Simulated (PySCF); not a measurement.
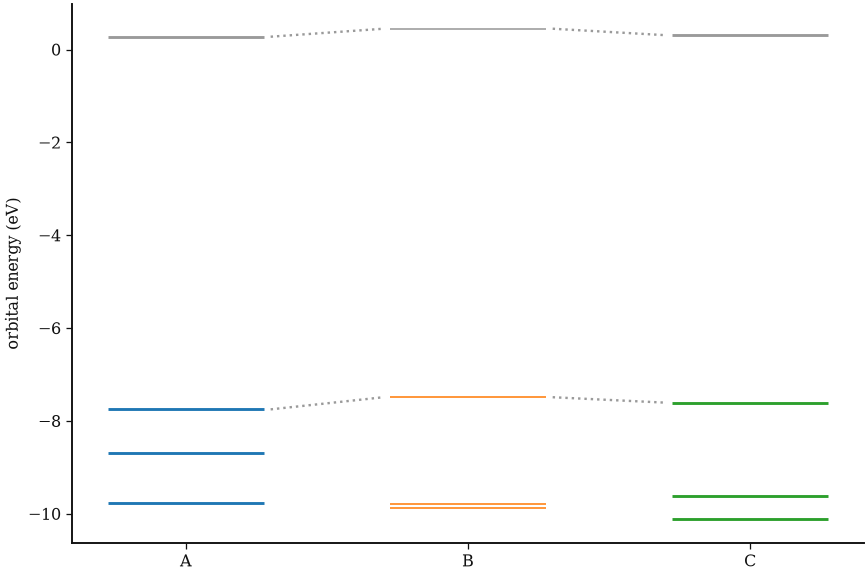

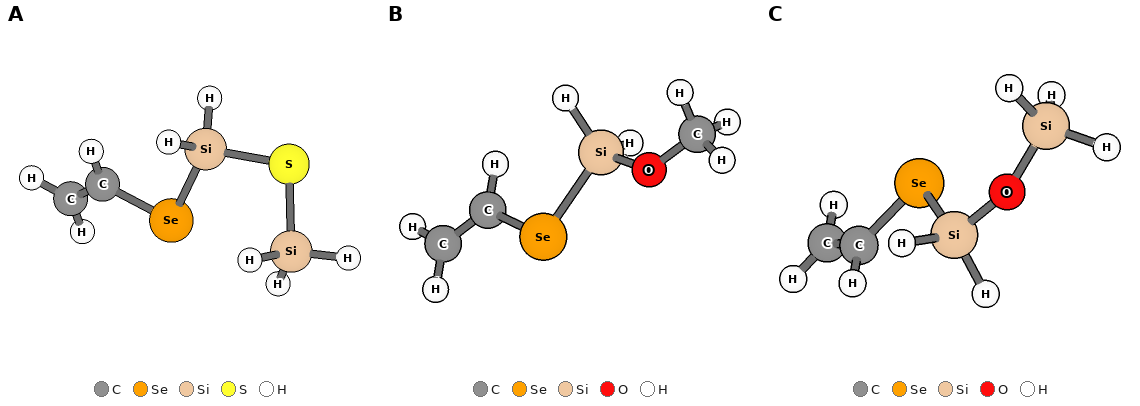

Related molecules: A is C₂H₈SSeSi₂, SMILES C=C[Se][SiH2]S[SiH3]; B is C₃H₈OSeSi, SMILES C=C[Se][SiH2]OC; C is C₂H₈OSeSi₂, SMILES C=C[Se][SiH2]O[SiH3]. Frontier orbital energies, CAM-B3LYP/def2-SVPD with PySCF 2.14.0, at a GFN2-xTB geometry (no frequency check); drawn are at most three filled levels and, in grey, the LUMO with any level within 0.03 eV of it; dotted lines join the HOMOs and the LUMOs.

Q: What does the change do to the frontier levels?

A: From A to B the HOMO rises by 0.26 eV and the LUMO rises by 0.17 eV, so the separation goes from 8.03 to 7.94 eV. From A to C the HOMO rises by 0.14 eV and the LUMO hardly moves, so the separation goes from 8.03 to 7.92 eV.

Caveats, for all or some of the runs: empty levels above zero depend strongly on the basis; one conformer of a flexible molecule; spin-orbit coupling is left out, and with Se it can shift these levels and split any degenerate set; the tight-binding geometry is rougher than a DFT one and adds to the error.

Time and hardware: 3 timed runs behind this (TDDFT CAM-B3LYP/def2-SVPD; inputs of 14 atoms) took 85 to 98 s of wall time each, on one thread of Arm Neoverse N1. The hosts were shared with other jobs.
